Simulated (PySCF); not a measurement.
# Si2H6O: spin–spin coupling calculation

- system: Si2H6O (disilanol), SMILES O[SiH2][SiH3]
- method: HSE06/MINI indirect spin-spin coupling, non-relativistic, gas phase (PySCF 2.14.0)

Some settings of this run were made unusual or wrong on purpose. The geometry comes from this level: GFN2-xTB. Figures and captions count atoms from 1; the log counts them from 0 in places.

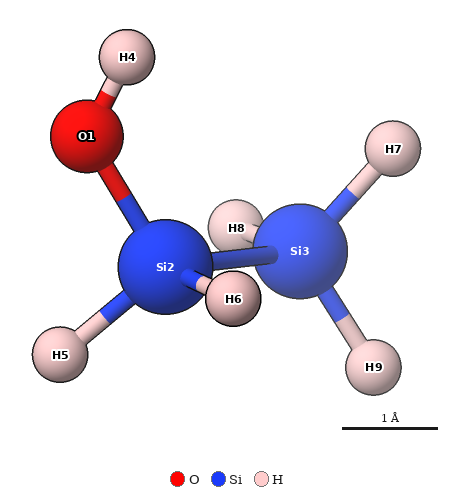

Fig. 1: The input geometry (ball-and-stick view, seen at a tilt; atoms are numbered from 1 in the order of the input). Bond lengths as drawn: H–O 0.95 Å, H–Si 1.46 to 1.47 Å, O–Si 1.63 Å and Si–Si 2.30 Å.

The input
```
{"job": {"kind": "j", "xc": "HSE06", "basis": "MINI", "scf": {"guess": "random", "max_cycle": 61}}, "charge": 0, "multiplicity": 1}
O     -1.812944     0.632719    -0.551503
Si    -0.876576    -0.471275     0.202550
Si     1.363196     0.037842     0.020917
H     -1.796799     1.559387    -0.333935
H     -1.311470    -1.675565    -0.499062
H     -1.308934    -0.564392     1.606472
H      1.708917     1.358160     0.571675
H      1.859874     0.061367    -1.359303
H      2.188298    -0.932248     0.744247
```

The first line tells a small driver script what to run in PySCF; the rest is the geometry in Å.

Run on 1 CPU thread, shared host.

Launch command:
```bash
OMP_NUM_THREADS=1 python <driver script> task.json out
```

What the program printed
```
start from random orthonormal orbitals
final grid: 67296 points
cycle   1  E = -648.7866596582  dE = -1.271e+02  |g| = 2.057e+00  |ddm| = 1.680e+01
cycle   2  E = -635.9568161147  dE =  1.283e+01  |g| = 3.311e+00  |ddm| = 1.761e+01
cycle   3  E = -653.1960854164  dE = -1.724e+01  |g| = 9.997e-01  |ddm| = 1.579e+01
cycle   4  E = -653.6914965142  dE = -4.954e-01  |g| = 1.963e-01  |ddm| = 2.338e+00
cycle   5  E = -653.7148359363  dE = -2.334e-02  |g| = 4.347e-02  |ddm| = 7.230e-01
cycle   6  E = -653.7156991368  dE = -8.632e-04  |g| = 1.265e-02  |ddm| = 1.524e-01
cycle   7  E = -653.7157819798  dE = -8.284e-05  |g| = 1.966e-03  |ddm| = 3.937e-02
cycle   8  E = -653.7157838904  dE = -1.911e-06  |g| = 9.019e-04  |ddm| = 5.941e-03
cycle   9  E = -653.7157841879  dE = -2.975e-07  |g| = 2.522e-04  |ddm| = 1.596e-03
cycle  10  E = -653.7157842173  dE = -2.939e-08  |g| = 5.441e-05  |ddm| = 6.846e-04
cycle  11  E = -653.7157842185  dE = -1.165e-09  |g| = 4.653e-06  |ddm| = 1.509e-04
cycle  12  E = -653.7157842185  dE = -8.640e-12  |g| = 3.646e-07  |ddm| = 1.136e-05
converged SCF energy = -653.7157842185

Indirect spin-spin couplings (Hz)
  i      j    bonds     total        FC       PSO       DSO        SD
  0 O    1 Si   1    -31.798   -24.066    -7.487     0.046    -0.291
  0 O    2 Si   2      2.978     2.240    -0.013    -0.016     0.766
  0 O    3 H    1    -23.733   -15.881    -7.243    -0.848     0.239
  0 O    4 H    2    -16.007   -15.788    -0.376     0.068     0.089
  0 O    5 H    2     -2.754    -2.867    -0.123     0.168     0.068
  0 O    6 H    3     -0.151    -0.195    -0.017     0.047     0.014
  0 O    7 H    3     -0.018     0.018    -0.084     0.054    -0.006
  0 O    8 H    3      1.120     0.920    -0.008     0.216    -0.008
  1 Si   2 Si   1     12.112    13.142    -2.362     0.035     1.297
  1 Si   3 H    2      6.280     4.692     1.290     0.590    -0.292
  1 Si   4 H    1   -140.906  -141.278     0.970    -0.418    -0.181
  1 Si   5 H    1   -119.043  -119.532     1.079    -0.404    -0.187
  1 Si   6 H    2      0.809     0.642     0.061     0.133    -0.027
  1 Si   7 H    2      1.363     1.212     0.040     0.137    -0.026
  1 Si   8 H    2     -0.312    -0.395     0.013     0.109    -0.039
  2 Si   3 H    3      1.356     1.200    -0.027     0.092     0.091
  2 Si   4 H    2     -6.397    -6.613     0.060     0.175    -0.019
  2 Si   5 H    2    -11.426   -11.620     0.067     0.147    -0.022
  2 Si   6 H    1   -114.835  -115.607     1.127    -0.258    -0.097
  2 Si   7 H    1   -118.150  -118.945     1.159    -0.258    -0.107
  2 Si   8 H    1   -108.844  -109.677     1.193    -0.256    -0.105
  3 H    4 H    3      6.803    10.279     0.309    -3.734    -0.051
  3 H    5 H    3     -1.843    -0.838     0.211    -1.265     0.050
  3 H    6 H    4      0.456     0.003    -0.022     0.451     0.024
  3 H    7 H    4     -0.430     0.104     0.089    -0.611    -0.012
  3 H    8 H    4     -1.717    -0.420     0.155    -1.446    -0.006
  4 H    5 H    2      1.728     3.151     0.064    -1.528     0.041
  4 H    6 H    3      8.145     9.846     0.138    -1.843     0.005
  4 H    7 H    3     -1.122    -0.744     0.019    -0.406     0.009
  4 H    8 H    3     -1.862    -1.324     0.046    -0.588     0.004
  5 H    6 H    3     -1.812    -1.364     0.024    -0.478     0.006
  5 H    7 H    3      8.160     9.850     0.136    -1.831     0.005
  5 H    8 H    3     -2.102    -1.821     0.015    -0.306     0.011
  6 H    7 H    2     -8.260    -7.016     0.121    -1.415     0.049
  6 H    8 H    2     -9.704    -8.356     0.130    -1.525     0.047
  7 H    8 H    2     -9.314    -7.918     0.132    -1.576     0.047
```

Outcome

| quantity | value |
| --- | --- |
| outcome | converged |
| total energy | −653.715784 hartree |
| HOMO | −8.57 eV |
| LUMO | −1.09 eV |
| dipole moment | 1.68 D |
| wall time | 7.7 s |
| peak memory | 0.41 GiB |

Some settings of this run were drawn to be unusual or wrong. It converged; results that depend on the unusual settings are not reference values.

Hardware used: one thread of Arm Neoverse N1. The machine was shared with other jobs.
